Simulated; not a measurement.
# HgBr4: from a guess to a relaxed structure, part 2 of 3

The task: take a trial cell of HgBr4 to zero force and stress.

DFT PBE, scalar-relativistic, plane waves, PAW. The steps go on from the part before.

### 3 A loose first relaxation

Contents of input.yaml:

```yaml
crystal:
  lattice:
    - [5.87747075, 0.0, 0.0]
    - [0.0, 5.87747075, 0.0]
    - [0.0, 0.0, 5.87747075]
  atoms:
    - { symbol: Hg, position: [0.5, 0.5, 0.5] }
    - { symbol: Br, position: [0.5, 0.0, 0.0] }
    - { symbol: Br, position: [0.0, 0.5, 0.0] }
    - { symbol: Br, position: [0.0, 0.0, 0.5] }
    - { symbol: Br, position: [0.0, 0.0, 0.0] }
basis:
  ecutwfc: 420
kpoints:
  mp_grid: { grid: [4, 4, 4] }
hamiltonian:
  xc: pbe
scf:
  occupations: { method: gaussian, width: 0.1 }
  lower_state_search: "off"
output:
  forces: true
  stress: true
  eigenvalues: true
relax:
  adjacent_minimum: "off"
  f_tol: 0.04
  max_steps: 70
  cell: { stress_tol: 0.4 }
```

Started as:

```bash
$ dft run input.yaml --threads 1 --pin off --max-ram 2048MiB --backend cpu --events-out ev --progress --plain --runs-dir out
```

Output:

```text
Warning: RAYON_NUM_THREADS=1 ignored (pool sized by the plan → 1); use --threads N
Engine: dft, aarch64-unknown-linux-gnu
Pseudopotentials: kind: paw
Pseudopotential: Hg, paw, valence charge 20, recommended cutoff 420 eV (normal), Hg.paw
Pseudopotential: Br, paw, valence charge 7, recommended cutoff 420 eV (normal), Br.paw
Functional definition: PBE
  parameter kappa = 0.804
  parameter beta = 0.06672455060314922
  exchange = pbe_x(kappa = kappa, mu = beta*pi^2/3)
  correlation = pbe_c(beta = beta)
Crystal: 5 atoms, lattice volume = 203.035 Å³
Basis set: ecut = 420 eV, 3911 PW (Γ), exchange–correlation on 80×80×80 points (8 copies of the dense FFT grid, shifted against one another)
Bands: 29, of which v1, the nominal top of the filled ones, is band 24 counted from 1 (23 counted from 0)
Symmetry: 48 space group operations
Space group: Pm-3m (ITA 221), of the structure as read, at distance tolerance 5.9e-5 Å
k-points: 10 of 64
Non-local potential: Hg, projectors of the file, l = 0: 3, l = 1: 2, l = 2: 2, l = 3: 1
Non-local potential: Br, projectors of the file, l = 0: 2, l = 1: 2, l = 2: 2
PAW form: soft (Blöchl's): semilocal exchange-correlation on the pseudo side does not see the compensation charge
PAW one-centre angular grid: Hg, 590 points (default); XC on 64 Gauss nodes
PAW one-centre angular grid: Br, 110 points (default); XC on 64 Gauss nodes
Initial density: superposition of atomic densities (neutral atoms: chi_scale 0, normalization atom), corrected by the library's trained network
Initial wavefunctions: pseudopotential atomic-orbital guess
Functional: x = pbe(κ = 0.804, μ = 0.2195149727645171), c = pbe(β = 0.06672455060314922)
SCF iter   1: F=—  HF=-24944.574223 eV  |F-HF|=—  |Δ(HF+E_count)|=         —  Δρ=9.22e-3  dr2=6.48e-1  ethr=1.77e-3  ⟨swp⟩=6.6  Hψ=1312  notcnv=0
preconditioner: auto → LDOS  [metal: Δε(μ)=0.043 eV  Ē_g=8.281 eV  σ=0.100 eV  W_gap=0.24  n_scr=32 (ndim 8)  ℏωp=16.5 eV  f_vac=0.077  D(μ)=10.92/eV (n_scr^D=92)  β→1.0]
SCF iter   2: F=—  HF=-24944.545538 eV  |F-HF|=—  |Δ(HF+E_count)|=   2.87e-2  Δρ=1.37e-2  dr2=1.27e0  ethr=1.35e-3  ⟨swp⟩=2.7  Hψ=408  notcnv=0  defer=4
SCF iter   3: F=—  HF=-24944.484739 eV  |F-HF|=—  |Δ(HF+E_count)|=   6.08e-2  Δρ=1.49e-3  dr2=4.23e-3  ethr=1.35e-3  ⟨swp⟩=1.0  Hψ=286  notcnv=0  defer=4
SCF iter   4: F=—  HF=-24944.485204 eV  |F-HF|=—  |Δ(HF+E_count)|=   4.66e-4  Δρ=1.31e-3  dr2=1.28e-2  ethr=8.81e-6  ⟨swp⟩=2.1  Hψ=560  notcnv=0  defer=2
SCF iter   5: F=—  HF=-24944.485840 eV  |F-HF|=—  |Δ(HF+E_count)|=   6.36e-4  Δρ=1.49e-3  dr2=1.97e-2  ethr=8.81e-6  ⟨swp⟩=1.1  Hψ=301  notcnv=0  defer=2
SCF iter   6: F=—  HF=-24944.484363 eV  |F-HF|=—  |Δ(HF+E_count)|=   1.48e-3  Δρ=4.12e-4  dr2=1.49e-3  ethr=8.81e-6  ⟨swp⟩=1.0  Hψ=286  notcnv=0  defer=2
SCF iter   7: F=—  HF=-24944.484260 eV  |F-HF|=—  |Δ(HF+E_count)|=   1.03e-4  Δρ=1.70e-4  dr2=2.58e-4  ethr=3.11e-6  ⟨swp⟩=1.0  Hψ=286  notcnv=0  defer=2
SCF iter   8: F=—  HF=-24944.484253 eV  |F-HF|=—  |Δ(HF+E_count)|=   7.43e-6  Δρ=1.40e-4  dr2=1.75e-4  ethr=5.37e-7  ⟨swp⟩=1.0  Hψ=286  notcnv=0  defer=2
SCF iter   9: F=—  HF=-24944.484242 eV  |F-HF|=—  |Δ(HF+E_count)|=   1.03e-5  Δρ=8.81e-5  dr2=6.91e-5  ethr=3.64e-7  ⟨swp⟩=1.0  Hψ=286  notcnv=0  defer=2
SCF iter  10: F=—  HF=-24944.484222 eV  |F-HF|=—  |Δ(HF+E_count)|=   2.03e-5  Δρ=1.77e-5  dr2=2.68e-6  ethr=1.44e-7  ⟨swp⟩=1.0  Hψ=286  notcnv=0  defer=2
SCF iter  11: F=—  HF=-24944.484222 eV  |F-HF|=—  |Δ(HF+E_count)|=   2.16e-7  Δρ=5.46e-6  dr2=1.69e-7  ethr=5.59e-9  ⟨swp⟩=1.6  Hψ=296  notcnv=0  defer=2
SCF iter  12: F=-24944.484222 eV  HF=-24944.484222 eV  |F-HF|=5.30e-9  |Δ(HF+E_count)|=   1.58e-8  Δρ=2.04e-6  dr2=1.22e-8  ethr=2.08e-10  ⟨swp⟩=6.1  Hψ=1113  notcnv=0
SCF 1 converged in 12 iterations: F = -24944.484222 eV  dr2 = 1.22e-8
relax step   1: F+E_penalty+E_count = -24944.48422190 eV  Δ(F+E_penalty+E_count) = +0.000e0 eV  max|allowed force component| = 6.879e-29 eV/Å  Δτ_max = 0.0000 Å  P = -1.932 GPa  Ω = 203.035 Å³  (12 SCF iters, dr2 threshold 1.00e-7 eV, accepted)
Crystal: 5 atoms, lattice volume = 192.731 Å³
Basis set: ecut = 420 eV, 3791 PW (Γ), exchange–correlation on 80×80×80 points (8 copies of the dense FFT grid, shifted against one another)
Initial density: handed on by an earlier stage of this run
Initial wavefunctions: those handed on with the density
iter 1 solved again at ethr=1.00e-3 eV; its pass at ethr=3.10e-3 eV (dr2=4.82e-1 eV) is discarded
SCF iter   1: F=—  HF=-24944.651954 eV  |F-HF|=—  |Δ(HF+E_count)|=         —  Δρ=7.78e-3  dr2=4.82e-1  ethr=1.00e-3  ⟨swp⟩=1.0  Hψ=1456  notcnv=0
preconditioner: auto → LDOS  [insulator: Δε(μ)=0.143 eV  Ē_g=8.413 eV  σ=0.100 eV  W_gap=0.59  n_scr=26 (ndim 8)  ℏωp=16.9 eV  f_vac=0.062  D(μ)=12.01/eV (n_scr^D=122)  ε∞_Penn≈5.0  β→1.0]
SCF iter   2: F=—  HF=-24944.603104 eV  |F-HF|=—  |Δ(HF+E_count)|=   4.88e-2  Δρ=5.16e-3  dr2=8.43e-2  ethr=1.00e-3  ⟨swp⟩=2.0  Hψ=324  notcnv=0
SCF iter   3: F=—  HF=-24944.598470 eV  |F-HF|=—  |Δ(HF+E_count)|=   4.63e-3  Δρ=1.93e-3  dr2=2.58e-2  ethr=1.76e-4  ⟨swp⟩=1.7  Hψ=381  notcnv=0
SCF iter   4: F=—  HF=-24944.596960 eV  |F-HF|=—  |Δ(HF+E_count)|=   1.51e-3  Δρ=1.15e-3  dr2=5.58e-3  ethr=5.37e-5  ⟨swp⟩=1.0  Hψ=287  notcnv=0
SCF iter   5: F=—  HF=-24944.596505 eV  |F-HF|=—  |Δ(HF+E_count)|=   4.55e-4  Δρ=1.04e-3  dr2=5.81e-3  ethr=1.16e-5  ⟨swp⟩=1.0  Hψ=287  notcnv=0
SCF iter   6: F=—  HF=-24944.595641 eV  |F-HF|=—  |Δ(HF+E_count)|=   8.63e-4  Δρ=4.47e-4  dr2=1.50e-3  ethr=1.16e-5  ⟨swp⟩=1.0  Hψ=287  notcnv=0
SCF iter   7: F=—  HF=-24944.595514 eV  |F-HF|=—  |Δ(HF+E_count)|=   1.27e-4  Δρ=7.96e-5  dr2=2.40e-5  ethr=3.12e-6  ⟨swp⟩=1.1  Hψ=290  notcnv=0
SCF iter   8: F=—  HF=-24944.595445 eV  |F-HF|=—  |Δ(HF+E_count)|=   6.90e-5  Δρ=2.63e-5  dr2=1.57e-6  ethr=5.00e-8  ⟨swp⟩=2.7  Hψ=504  notcnv=0
SCF iter   9: F=-24944.595445 eV  HF=-24944.595445 eV  |F-HF|=1.39e-7  |Δ(HF+E_count)|=   2.56e-7  Δρ=7.52e-6  dr2=2.45e-7  ethr=1.04e-9  ⟨swp⟩=7.4  Hψ=1336  notcnv=0
SCF 2 converged in 9 iterations: F = -24944.595445 eV  dr2 = 2.45e-7
relax step   2: F+E_penalty+E_count = -24944.59544497 eV  Δ(F+E_penalty+E_count) = -1.112e-1 eV  max|allowed force component| = 1.396e-29 eV/Å  Δτ_max = 0.0000 Å  P = -1.472 GPa  Ω = 192.731 Å³  energy of the carried Pulay correction = +7.875e-4 eV  (9 SCF iters, dr2 threshold 5.00e-7 eV, accepted)
Crystal: 5 atoms, lattice volume = 165.875 Å³
Basis set: ecut = 420 eV, 3239 PW (Γ), exchange–correlation on 80×80×80 points (8 copies of the dense FFT grid, shifted against one another)
iter 1 solved again at ethr=2.16e-3 eV; its pass at ethr=3.10e-3 eV (dr2=1.04e0 eV) is discarded
SCF iter   1: F=—  HF=-24944.936602 eV  |F-HF|=—  |Δ(HF+E_count)|=         —  Δρ=1.21e-2  dr2=1.03e0  ethr=2.16e-3  ⟨swp⟩=1.0  Hψ=1642  notcnv=0
preconditioner: auto → LDOS  [insulator: Δε(μ)=0.268 eV  Ē_g=8.940 eV  σ=0.100 eV  W_gap=0.66  n_scr=26 (ndim 8)  ℏωp=18.2 eV  f_vac=0.031  D(μ)=9.83/eV (n_scr^D=92)  ε∞_Penn≈5.2  β→1.0]
SCF iter   2: F=—  HF=-24946.067072 eV  |F-HF|=—  |Δ(HF+E_count)|=    1.13e0  Δρ=4.33e-2  dr2=1.13e1  ethr=2.15e-3  ⟨swp⟩=3.4  Hψ=536  notcnv=0  defer=1  recentre
SCF iter   3: F=—  HF=-24944.765095 eV  |F-HF|=—  |Δ(HF+E_count)|=    1.30e0  Δρ=8.82e-3  dr2=5.64e-1  ethr=2.15e-3  ⟨swp⟩=3.0  Hψ=581  notcnv=0  defer=7
SCF iter   4: F=—  HF=-24944.693190 eV  |F-HF|=—  |Δ(HF+E_count)|=   7.19e-2  Δρ=5.24e-3  dr2=1.65e-1  ethr=1.18e-3  ⟨swp⟩=1.8  Hψ=378  notcnv=0  defer=3
SCF iter   5: F=—  HF=-24944.682876 eV  |F-HF|=—  |Δ(HF+E_count)|=   1.03e-2  Δρ=3.35e-3  dr2=4.37e-2  ethr=3.44e-4  ⟨swp⟩=1.0  Hψ=287  notcnv=0  defer=3
SCF iter   6: F=—  HF=-24944.691972 eV  |F-HF|=—  |Δ(HF+E_count)|=   9.10e-3  Δρ=4.90e-3  dr2=1.55e-1  ethr=9.11e-5  ⟨swp⟩=1.8  Hψ=307  notcnv=0  defer=3  recentre
SCF iter   7: F=—  HF=-24944.676002 eV  |F-HF|=—  |Δ(HF+E_count)|=   1.60e-2  Δρ=2.55e-3  dr2=3.93e-2  ethr=9.11e-5  ⟨swp⟩=2.2  Hψ=461  notcnv=0  defer=3
SCF iter   8: F=—  HF=-24944.675216 eV  |F-HF|=—  |Δ(HF+E_count)|=   7.86e-4  Δρ=2.20e-3  dr2=3.40e-2  ethr=8.20e-5  ⟨swp⟩=1.0  Hψ=287  notcnv=0  defer=3
SCF iter   9: F=—  HF=-24944.671874 eV  |F-HF|=—  |Δ(HF+E_count)|=   3.34e-3  Δρ=2.51e-4  dr2=3.55e-4  ethr=7.08e-5  ⟨swp⟩=1.0  Hψ=287  notcnv=0  defer=3
SCF iter  10: F=—  HF=-24944.671788 eV  |F-HF|=—  |Δ(HF+E_count)|=   8.62e-5  Δρ=1.66e-4  dr2=1.57e-4  ethr=7.39e-7  ⟨swp⟩=1.6  Hψ=344  notcnv=0  defer=3
SCF iter  11: F=—  HF=-24944.671778 eV  |F-HF|=—  |Δ(HF+E_count)|=   9.64e-6  Δρ=6.38e-5  dr2=2.79e-5  ethr=3.26e-7  ⟨swp⟩=1.4  Hψ=291  notcnv=0  defer=3
SCF iter  12: F=—  HF=-24944.671776 eV  |F-HF|=—  |Δ(HF+E_count)|=   2.28e-6  Δρ=1.73e-5  dr2=1.56e-6  ethr=5.80e-8  ⟨swp⟩=1.6  Hψ=302  notcnv=0  defer=3
SCF iter  13: F=-24944.671776 eV  HF=-24944.671776 eV  |F-HF|=2.85e-8  |Δ(HF+E_count)|=   8.15e-8  Δρ=3.57e-6  dr2=4.56e-8  ethr=1.04e-9  ⟨swp⟩=6.2  Hψ=1124  notcnv=0
SCF 3 converged in 13 iterations: F = -24944.671776 eV  dr2 = 4.56e-8
relax step   3: F+E_penalty+E_count = -24944.67177595 eV  Δ(F+E_penalty+E_count) = -7.633e-2 eV  max|allowed force component| = 3.818e-29 eV/Å  Δτ_max = 0.0000 Å  P = +0.967 GPa  Ω = 165.875 Å³  energy of the carried Pulay correction = +3.048e-3 eV  (13 SCF iters, dr2 threshold 5.00e-7 eV, accepted)
Crystal: 5 atoms, lattice volume = 175.577 Å³
Basis set: ecut = 420 eV, 3407 PW (Γ), exchange–correlation on 80×80×80 points (8 copies of the dense FFT grid, shifted against one another)
SCF iter   1: F=—  HF=-24944.782860 eV  |F-HF|=—  |Δ(HF+E_count)|=         —  Δρ=1.49e-2  dr2=1.62e0  ethr=3.10e-3  ⟨swp⟩=6.2  Hψ=1102  notcnv=0
preconditioner: auto → LDOS  [metal: Δε(μ)=0.068 eV  Ē_g=9.115 eV  σ=0.100 eV  W_gap=0.33  n_scr=26 (ndim 8)  ℏωp=17.7 eV  f_vac=0.036  D(μ)=18.56/eV (n_scr^D=250)  β→1.0]
SCF iter   2: F=—  HF=-24944.703220 eV  |F-HF|=—  |Δ(HF+E_count)|=   7.96e-2  Δρ=5.10e-3  dr2=1.10e-1  ethr=3.10e-3  ⟨swp⟩=1.3  Hψ=374  notcnv=0
SCF iter   3: F=—  HF=-24944.697892 eV  |F-HF|=—  |Δ(HF+E_count)|=   5.33e-3  Δρ=2.98e-3  dr2=4.10e-2  ethr=2.30e-4  ⟨swp⟩=2.9  Hψ=493  notcnv=0  defer=3
SCF iter   4: F=—  HF=-24944.694773 eV  |F-HF|=—  |Δ(HF+E_count)|=   3.12e-3  Δρ=1.63e-3  dr2=1.32e-2  ethr=8.55e-5  ⟨swp⟩=2.0  Hψ=337  notcnv=0  defer=3
SCF iter   5: F=—  HF=-24944.694010 eV  |F-HF|=—  |Δ(HF+E_count)|=   7.62e-4  Δρ=1.24e-3  dr2=7.31e-3  ethr=2.75e-5  ⟨swp⟩=1.0  Hψ=304  notcnv=0  defer=2
SCF iter   6: F=—  HF=-24944.693291 eV  |F-HF|=—  |Δ(HF+E_count)|=   7.19e-4  Δρ=7.77e-4  dr2=2.38e-3  ethr=1.52e-5  ⟨swp⟩=1.0  Hψ=287  notcnv=0  defer=3
SCF iter   7: F=—  HF=-24944.692831 eV  |F-HF|=—  |Δ(HF+E_count)|=   4.61e-4  Δρ=3.88e-4  dr2=8.47e-4  ethr=4.96e-6  ⟨swp⟩=1.2  Hψ=324  notcnv=0  defer=3
SCF iter   8: F=—  HF=-24944.692693 eV  |F-HF|=—  |Δ(HF+E_count)|=   1.38e-4  Δρ=6.47e-5  dr2=1.43e-5  ethr=1.76e-6  ⟨swp⟩=1.7  Hψ=302  notcnv=0  defer=2
SCF iter   9: F=—  HF=-24944.692608 eV  |F-HF|=—  |Δ(HF+E_count)|=   8.41e-5  Δρ=2.13e-5  dr2=1.64e-6  ethr=2.99e-8  ⟨swp⟩=2.3  Hψ=498  notcnv=0
SCF iter  10: F=-24944.692608 eV  HF=-24944.692608 eV  |F-HF|=7.85e-9  |Δ(HF+E_count)|=   9.35e-8  Δρ=5.17e-6  dr2=3.37e-8  ethr=1.04e-9  ⟨swp⟩=7.1  Hψ=1304  notcnv=0
SCF 4 converged in 10 iterations: F = -24944.692608 eV  dr2 = 3.37e-8
relax step   4: F+E_penalty+E_count = -24944.69260835 eV  Δ(F+E_penalty+E_count) = -2.083e-2 eV  max|allowed force component| = 1.590e-29 eV/Å  Δτ_max = 0.0000 Å  P = -0.186 GPa  Ω = 175.577 Å³  energy of the carried Pulay correction = +2.194e-3 eV  (10 SCF iters, dr2 threshold 5.00e-7 eV, accepted)
Initial wavefunctions: pseudopotential atomic-orbital guess (no wavefunctions were taken with the density)
iter 1 solved again at ethr=4.06e-7 eV; its pass at ethr=3.10e-3 eV (dr2=1.95e-4 eV) is discarded
SCF iter   1: F=—  HF=-24944.690158 eV  |F-HF|=—  |Δ(HF+E_count)|=         —  Δρ=1.51e-4  dr2=6.26e-6  ethr=4.06e-7  ⟨swp⟩=3.9  Hψ=2180  notcnv=0
preconditioner: auto → LDOS  [metal: Δε(μ)=0.019 eV  Ē_g=8.632 eV  σ=0.100 eV  W_gap=0.11  n_scr=26 (ndim 8)  ℏωp=17.7 eV  f_vac=0.034  D(μ)=15.63/eV (n_scr^D=178)  β→1.0]
SCF iter   2: F=—  HF=-24944.690080 eV  |F-HF|=—  |Δ(HF+E_count)|=   7.83e-5  Δρ=4.17e-5  dr2=2.86e-6  ethr=1.30e-8  ⟨swp⟩=2.0  Hψ=531  notcnv=0
SCF iter   3: F=—  HF=-24944.690089 eV  |F-HF|=—  |Δ(HF+E_count)|=   9.63e-6  Δρ=1.67e-5  dr2=8.61e-7  ethr=5.95e-9  ⟨swp⟩=2.0  Hψ=509  notcnv=0
SCF iter   4: F=—  HF=-24944.690089 eV  |F-HF|=—  |Δ(HF+E_count)|=   1.03e-7  Δρ=5.27e-6  dr2=1.07e-7  ethr=1.79e-9  ⟨swp⟩=2.0  Hψ=347  notcnv=0
SCF iter   5: F=—  HF=-24944.690089 eV  |F-HF|=—  |Δ(HF+E_count)|=   5.04e-9  Δρ=1.90e-6  dr2=1.09e-8  ethr=2.23e-10  ⟨swp⟩=1.0  Hψ=290  notcnv=0
SCF iter   6: F=-24944.690089 eV  HF=-24944.690089 eV  |F-HF|=7.75e-10  |Δ(HF+E_count)|=  2.91e-11  Δρ=6.13e-7  dr2=1.14e-9  ethr=6.67e-12  ⟨swp⟩=5.1  Hψ=1126  notcnv=0
SCF 5 converged in 6 iterations: F = -24944.690089 eV  dr2 = 1.14e-9
relax step   5: F+E_penalty+E_count = -24944.69008937 eV  Δ(F+E_penalty+E_count) = +2.519e-3 eV  max|allowed force component| = 2.641e-29 eV/Å  Δτ_max = 0.0000 Å  P = -0.186 GPa  Ω = 175.577 Å³  stress off target by 1.86e-1 GPa  SCF on the basis re-selected at this cell (its energy is not comparable with the rows above)  (6 SCF iters)
basis re-selected at this cell: Δ(F+E_penalty+E_count) = +2.519e-3 eV, ΔP = +0.000 GPa vs the last step (what re-selecting the basis moved, of the pressure what is left beyond the Pulay correction that the steps carried, after the strain that the cell walked since its last selection, with what the two solves' SCF thresholds leave and, on support functions, any second-order correction that the steps lacked; it is no measure of the basis error at this ecutwfc). This SCF's stress stands 1.86e-1 GPa from its target on what of the cell is left free (relax.cell.stress_tol is 4.00e-1 GPa) and its largest allowed force component is 2.64e-29 eV/Å (relax.f_tol is 4.00e-2 eV/Å): within both
SCF converged after 6 iterations
Free energy (F): -24944.690089 eV
Harris-Foulkes:  -24944.690089 eV  (|F-HF|=7.75e-10)
Internal energy: -24944.611964 eV  (E = F + TS)
E sigma→0 (E₀):  -24944.651027 eV
Entropy (-TS):   -0.078125 eV (-15.625 meV/atom)
Fermi energy:    2.674068 eV
--- Per-component energies (eV) ---
  E_band       = -667.719615
  E_kinetic    = 1129.274000
  E_local      = -4758.833690  (includes V_loc(G=0)·N_el)
  E_nonlocal   = 354.420465
  E_hartree    = 1883.010790
  E_xc         = -1269.346084
  E_vxc        = -664.916177  (∫ρ·V_xc dr)
  E_paw        = -18934.518701  (= ΣΔE_a)
  E_vpaw       = -493.685680  (= ΣTr[D̂ρ^β])
  E_aug_tail   = 0.000909  (compensation charges beyond the density's cutoff)
  E_ewald      = -3348.619652
  E_smearing   = -0.078125  (= −TS)
  E_closure    = -0.000000  (closes the sum)
  Σ components = -24944.690089   (vs F -24944.690089, Δ=0.00e0)
--- Forces (eV/Å), atoms counted from 1 ---
  atom   1  Hg     0.00000000     0.00000000    -0.00000000
  atom   2  Br     0.00000000     0.00000000    -0.00000000
  atom   3  Br    -0.00000000    -0.00000000     0.00000000
  atom   4  Br    -0.00000000     0.00000000     0.00000000
  atom   5  Br     0.00000000     0.00000000    -0.00000000
  max |Σ_I F_I| component: 3.62e-29 eV/Å
--- Stress (GPa, compression-positive) ---
       -0.185851       0.000000       0.000000
        0.000000      -0.185851      -0.000000
        0.000000      -0.000000      -0.185851
  P = ⅓ Tr σ = -0.1859 GPa (-1.859 kbar)
--- Band table (eV; the first three rows and the last of 10) ---
  k-point 0: bands = ["-109.5651", "-58.0286", "-58.0286", "-58.0286", "-14.0044", "-11.1115", "-11.1115", "-10.5292", "-3.0983", "-3.0983", "-3.0983", "-1.4494", "-1.4494", "-1.4446", "-1.4446", "-1.4446", "1.2775", "1.2775", "1.2775", "1.3858", "1.3858", "1.3858", "1.6111", "4.1271", "4.1271", "4.1271", "9.2456", "9.2456", "9.2456"]
  k-point 1: bands = ["-109.5651", "-58.0286", "-58.0286", "-58.0286", "-13.9387", "-11.2094", "-11.1101", "-10.6338", "-3.0687", "-3.0687", "-2.3174", "-1.4626", "-1.4519", "-1.4519", "-1.4441", "-1.4415", "0.7273", "1.1810", "1.1810", "1.3568", "1.3813", "1.3813", "2.3105", "2.7594", "4.1238", "4.1238", "7.9142", "8.8653", "8.8653"]
  k-point 2: bands = ["-109.5651", "-58.0286", "-58.0286", "-58.0286", "-13.8664", "-11.3405", "-11.1087", "-10.7010", "-3.0383", "-3.0383", "-1.4759", "-1.4585", "-1.4585", "-1.4437", "-1.4354", "-0.9769", "0.6223", "0.7252", "1.0519", "1.0519", "1.3290", "1.4144", "1.4144", "2.8807", "4.1228", "4.1228", "7.0785", "8.6184", "8.6184"]
  k-point 9: bands = ["-109.5651", "-58.0286", "-58.0286", "-58.0286", "-13.5365", "-11.3319", "-11.3319", "-11.3319", "-1.4427", "-1.4427", "-1.4427", "-1.4290", "-1.4290", "-0.6058", "-0.6058", "-0.6058", "0.2185", "0.2185", "0.2185", "0.6032", "0.6032", "0.7272", "1.7863", "1.9392", "1.9392", "1.9392", "9.0526", "9.0526", "9.0526"]
--- Relaxed structure (4 steps of the walk, 4 accepted, 1 SCFs on fresh bases) ---
  F+E_penalty+E_count = -24944.69008937 eV   max|allowed force component| = 2.641e-29 eV/Å   (the final SCF, on the basis selected at the relaxed cell)
  cell:  # Å, volume = 175.5773 Å³
    - [5.599588923145699, 3.611118645726067e-33, -4.108650548026103e-33]
    - [3.611118645726067e-33, 5.5995889231457, 1.2839532962581572e-34]
    - [-6.162975822039154e-33, 3.8518598887744713e-34, 5.5995889231457]
  atoms:
    - { symbol: Hg, position: [0.49999999999999994, 0.5, 0.5] }
    - { symbol: Br, position: [0.49999999999999994, 5.137067544507952e-36, -2.3893337407090516e-37] }
    - { symbol: Br, position: [-2.7306671238295125e-37, 0.5, -2.389333740436042e-37] }
    - { symbol: Br, position: [-2.730667119606972e-37, 1.8773336560452633e-37, 0.5] }
    - { symbol: Br, position: [-2.7306671197063633e-37, 5.734400979721279e-36, 1.2970668881318327e-36] }
```

Run time: 34 s. Hardware: 1 thread of Arm Neoverse N1, shared host; peak memory 0.41 GiB.

Step by step:

```csv
step,energy from step 1 (eV/cell),largest force component (eV/Å),pressure (GPa),volume (Å³)
1,0.0000,0.0000,-1.93,203.04
2,-0.1112,0.0000,-1.47,192.73
3,-0.1876,0.0000,0.97,165.87
4,-0.2084,0.0000,-0.19,175.58
5,-0.2059,0.0000,-0.19,175.58
```

Step 1 is the start. Step 5 repeats the geometry before it on a plane-wave basis chosen anew for that cell, so its energy need not be comparable with the rows above.

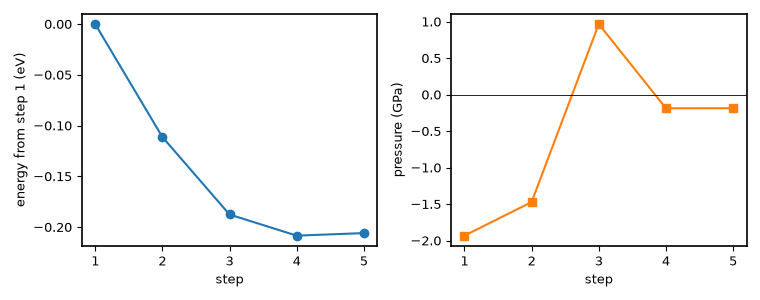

Energy and pressure along the relaxation.

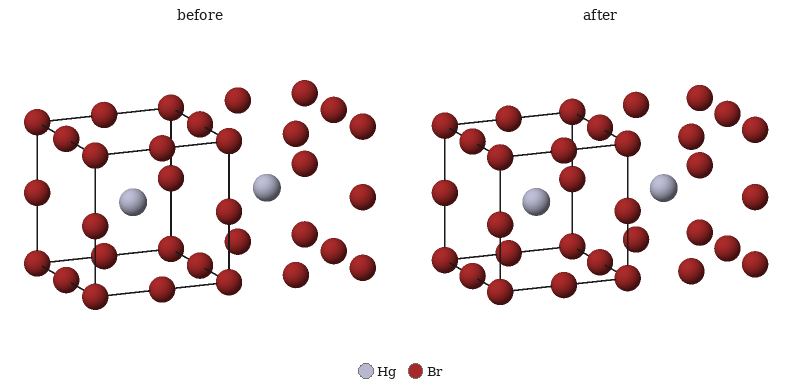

The structure before (left) and after (right) the relaxation, drawn at the same scale.

|  | before | after | change |
| --- | --- | --- | --- |
| a (Å) | 5.877 | 5.600 | -4.7 % |
| b (Å) | 5.877 | 5.600 | -4.7 % |
| c (Å) | 5.877 | 5.600 | -4.7 % |
| volume (Å³/atom) | 40.61 | 35.12 | -13.5 % |
| shortest distance (Å) | 2.939 | 2.800 | -4.7 % |
| space group (0.01 Å) | Pm-3m | Pm-3m | same |

Forces and stress were held to the start's 48 operations: a distortion of lower symmetry was not tested.

(Continued in part 3 of 3.)
